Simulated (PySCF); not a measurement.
**C₂H₅OP (SMILES O=[PH]1CC1): density, localisation and related maps**

| atom | x (Å) | y (Å) | z (Å) |
| --- | --- | --- | --- |
| O | 1.6848 | 0.1615 | 1.4426 |
| P | 1.0839 | -0.1065 | 0.1419 |
| C | -0.4397 | 0.8336 | -0.2267 |
| C | -0.5899 | -0.7378 | 0.1320 |
| H | 1.8706 | -0.5285 | -0.9384 |
| H | -0.5946 | 1.3285 | -1.2424 |
| H | -0.6093 | 1.5244 | 0.6642 |
| H | -0.8165 | -1.4001 | -0.6666 |
| H | -1.1072 | -0.8697 | 1.0730 |

Geometry: GFN2-xTB, normal-mode sample at 300 K.

Method: PBE0/pcSseg-1, SCF density, gas phase, non-relativistic in PySCF.

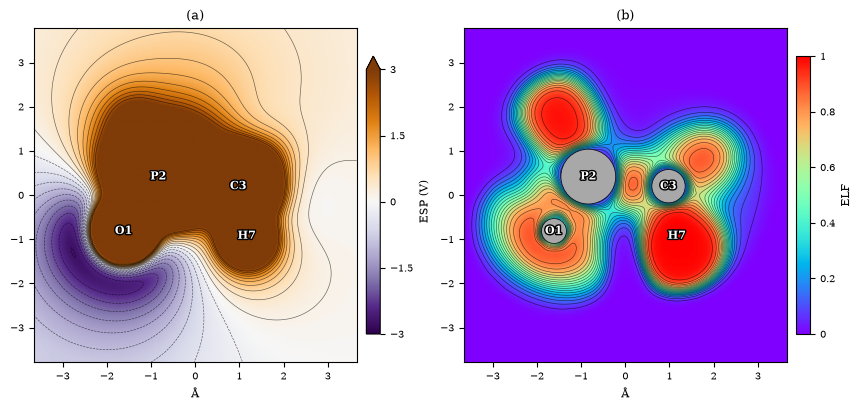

Figure 1. (a) molecular electrostatic potential; (b) ELF on the plane of atoms P2, C3 and H7. Grey discs cover the atomic cores in the ELF map.

What do the fields say about this system?

Answer. The plane passes through O, P, C and H nuclei. P–O (1.46 Å): the ELF peaks at about 0.80 between the atoms, as expected for a polar covalent bond. The ELF also peaks beside O1, away from the bonds: lone-pair regions. In this plane, outside the dense part of the molecule, the potential is most negative (−2.7 V) near O1.

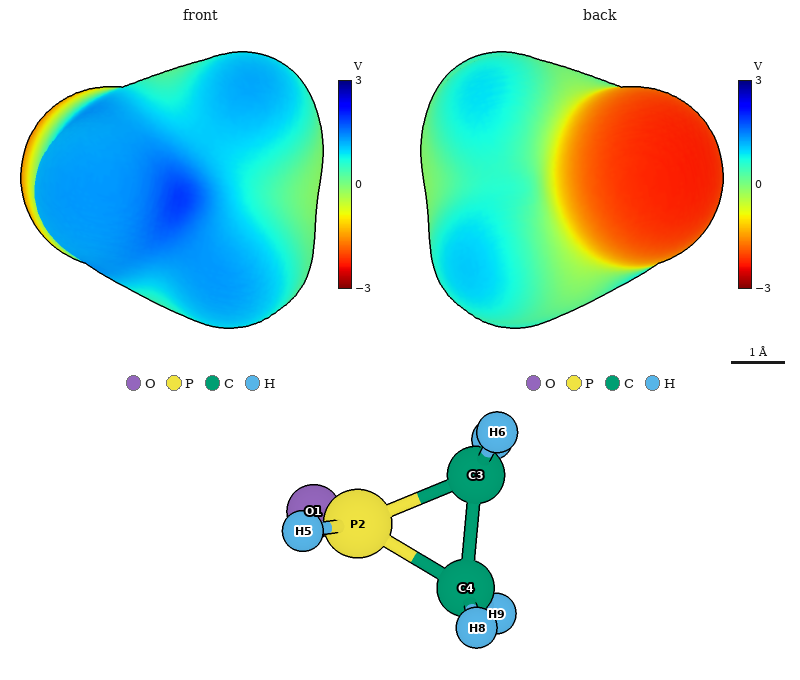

Figure 2. The molecular electrostatic potential painted on the density surface at 0.002 e/bohr³, seen from the front and from behind; the colour scale runs from red (negative) to blue (positive). The bare structure is drawn below in the same view.

Describe the electrostatic potential map.

Answer. The most negative region (about −2.3 V) lies over O1, the most positive (about +1.8 V) over P2 and C4. O1 is a likely acceptor of a hydrogen bond.

The PBE0/pcSseg-1 NMR shielding run behind this (9 atoms in its input) took 24 s on one thread (processor not recorded).
